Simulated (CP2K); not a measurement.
# GeSiH4F (SMILES F[SiH][GeH3]): GFN2-xTB

Aim: the vertical electron affinity of GeSiH4F at GFN2-xTB, from 2 runs. 

The calculation is run with CP2K 2026.2.

4 further runs of the same task are left out: 1 that didn't finish, 3 set aside as unsound or not needed. Runs told in other sessions of the task aren't counted.

### 1 Starting point

The species is GeSiH4F (7 atoms), meant as a doublet with charge 0. SMILES: `F[SiH][GeH3]`. Geometry: relaxed at PBE0-D4/def2-TZVP.

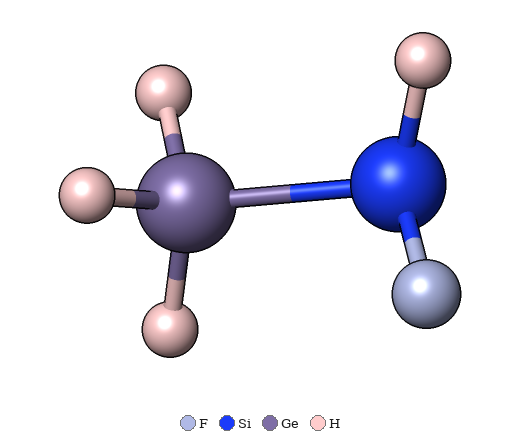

Viewed from a chosen angle; fluorine light blue, silicon blue, germanium purple, hydrogen pink.

### 2 A single-point energy at GFN2-xTB

File qs.inp:

```
&GLOBAL
   PROJECT qs
   RUN_TYPE ENERGY
   PRINT_LEVEL MEDIUM
&END GLOBAL

&FORCE_EVAL
   METHOD Quickstep
   &DFT
      CHARGE 0
      MULTIPLICITY 2
      UKS T
      &QS
         METHOD XTB
         EPS_DEFAULT 1.0E-10
         &XTB
            GFN_TYPE TBLITE
            &TBLITE
               METHOD GFN2
            &END TBLITE
            CHECK_ATOMIC_CHARGES F
         &END XTB
      &END QS
      &POISSON
         PERIODIC NONE
         POISSON_SOLVER ANALYTIC
      &END POISSON
      &SCF
         SCF_GUESS ATOMIC
         EPS_SCF 1.0E-06
         MAX_SCF 150
         ADDED_MOS 2
         &DIAGONALIZATION
            ALGORITHM STANDARD
         &END DIAGONALIZATION
         &MIXING
            METHOD DIRECT_P_MIXING
            ALPHA 0.4
         &END MIXING
         &SMEAR ON
            METHOD FERMI_DIRAC
            ELECTRONIC_TEMPERATURE [K] 300
            FIXED_MAGNETIC_MOMENT 1.0
         &END SMEAR
      &END SCF
      &PRINT
         &MOMENTS
            PERIODIC F
            REFERENCE COM
            MAX_MOMENT 1
         &END MOMENTS
         &MO ON
            ENERGIES T
            OCCUPATION_NUMBERS T
            NDIGITS 6
            &EACH
               QS_SCF 0
            &END EACH
            ADD_LAST NUMERIC
         &END MO
         &HIRSHFELD OFF
         &END HIRSHFELD
      &END PRINT
   &END DFT
   &SUBSYS
      &CELL
         ABC [angstrom] 10.7 12.1 10.9
         PERIODIC NONE
      &END CELL
      &COORD
         SCALED T
         F    0.37950000   0.36110744   0.63419725
         Si   0.37462150   0.41541322   0.49943578
         Ge   0.48809813   0.58515702   0.49739908
         H    0.42649065   0.33126446   0.41298624
         H    0.48397664   0.63076033   0.36580275
         H    0.42596729   0.66873554   0.58406881
         H    0.62537850   0.56962810   0.53611468
      &END COORD
   &END SUBSYS
&END FORCE_EVAL
```

The run is started by

```sh
$ OMP_NUM_THREADS=1 cp2k.psmp qs.inp > qs.out
```

Output:

```text
CP2K| version string:                                       CP2K version 2026.2
[...]
 GLOBAL| Method name                                                        CP2K
[...]
 GLOBAL| Run type                                                         ENERGY
[...]
                             - Atoms:                                          7
[...]
                             - Spherical basis functions:                     26
[...]
 Number of electrons:                                                         10
[...]
  *** SCF run converged in    19 steps ***
[...]
  Fermi energy:                                                -0.28207705614480
[...]
 TB_DIPOLE| Moment [Debye]         -0.89135707       0.02945427      -1.41409611
 TB_DIPOLE| Derivative [a.u.]       0.00000000       0.00000000       0.00000000
[...]
 ENERGY| Total FORCE_EVAL ( QS ) energy [hartree]            -10.434111926801814
[...]
```

Run time: 0.3 s. Hardware: 1 thread of Arm Neoverse V1, shared host.

### 3 The singlet anion

File calc.inp:

```
&GLOBAL
 PROJECT calc
 RUN_TYPE ENERGY
 PRINT_LEVEL MEDIUM
&END GLOBAL
&FORCE_EVAL
 METHOD QUICKSTEP
 &DFT
  CHARGE -1
  &QS
   METHOD XTB
   EPS_DEFAULT 1.0E-10
   &XTB
    GFN_TYPE TBLITE
    &TBLITE
     METHOD GFN2
    &END TBLITE
    CHECK_ATOMIC_CHARGES F
   &END XTB
  &END QS
  &POISSON
   PERIODIC NONE
   POISSON_SOLVER ANALYTIC
  &END POISSON
  &SCF
   SCF_GUESS ATOMIC
   EPS_SCF 1.0E-06
   MAX_SCF 150
   ADDED_MOS 2
   &DIAGONALIZATION
    ALGORITHM STANDARD
   &END DIAGONALIZATION
   &MIXING
    METHOD DIRECT_P_MIXING
    ALPHA 0.4
   &END MIXING
   &SMEAR ON
    METHOD FERMI_DIRAC
    ELECTRONIC_TEMPERATURE [K] 300
   &END SMEAR
  &END SCF
  &PRINT
   &MOMENTS
    PERIODIC F
    REFERENCE COM
    MAX_MOMENT 1
   &END MOMENTS
   &MO ON
    ENERGIES T
    OCCUPATION_NUMBERS T
    NDIGITS 6
    &EACH
     QS_SCF 0
    &END EACH
    ADD_LAST NUMERIC
   &END MO
   &HIRSHFELD OFF
   &END HIRSHFELD
  &END PRINT
 &END DFT
 &SUBSYS
  &CELL
   ABC 10.7 12.1 10.9
   PERIODIC NONE
  &END CELL
  &COORD
   SCALED T
   F    0.37950000   0.36110744   0.63419725
   Si   0.37462150   0.41541322   0.49943578
   Ge   0.48809813   0.58515702   0.49739908
   H    0.42649065   0.33126446   0.41298624
   H    0.48397664   0.63076033   0.36580275
   H    0.42596729   0.66873554   0.58406881
   H    0.62537850   0.56962810   0.53611468
  &END COORD
 &END SUBSYS
&END FORCE_EVAL
```

The run is started by

```sh
$ OMP_NUM_THREADS=1 cp2k.psmp calc.inp > calc.out
```

Output:

```text
CP2K| version string:                                       CP2K version 2026.2
[...]
 GLOBAL| Method name                                                        CP2K
[...]
 GLOBAL| Run type                                                         ENERGY
[...]
                             - Atoms:                                          7
[...]
                             - Spherical basis functions:                     26
[...]
 Number of electrons:                                                         20
[...]
  *** SCF run converged in    19 steps ***
[...]
  Fermi energy:                                                 0.01657806889513
[...]
 TB_DIPOLE| Moment [Debye]         -0.74831937       1.73727054      -0.36669038
 TB_DIPOLE| Derivative [a.u.]       0.00000000       0.00000000       0.00000000
[...]
 ENERGY| Total FORCE_EVAL ( QS ) energy [hartree]            -10.617210370633686
[...]
```

Run time: 0.28 s. Hardware: 1 thread of Arm Neoverse V1, shared host.

### 4 Summary of results

Level: GFN2-xTB.

| quantity | value |
| --- | --- |
| doublet GeSiH4F: total energy | -10.43411 Eh |
| doublet GeSiH4F: dipole moment (from atomic charges alone) | 1.67 D |
| doublet GeSiH4F: HOMO energy (highest over α and β) | -8.52 eV |
| doublet GeSiH4F: LUMO energy (lowest over α and β) | -8.01 eV |
| doublet GeSiH4F: dispersion energy | -9.68 kJ/mol |
| singlet anion: total energy | -10.61721 Eh |
| singlet anion: HOMO energy | -2.02 eV |
| singlet anion: LUMO energy | 1.35 eV |
| singlet anion: HOMO–LUMO gap | 3.36 eV |
| singlet anion: dispersion energy | -14.63 kJ/mol |
| vertical electron affinity (to the singlet anion) | 4.982 eV |

**Reading.** At fixed nuclei the extra electron is bound by 4.98 eV (115 kcal/mol). A minimal valence basis can't be trusted even for the sign of an electron affinity. No empirical shift is applied, and without it xTB methods put this difference several eV too high. The dipole (doublet GeSiH4F) comes from point charges on the atoms alone, without atomic dipoles, so it is partial.
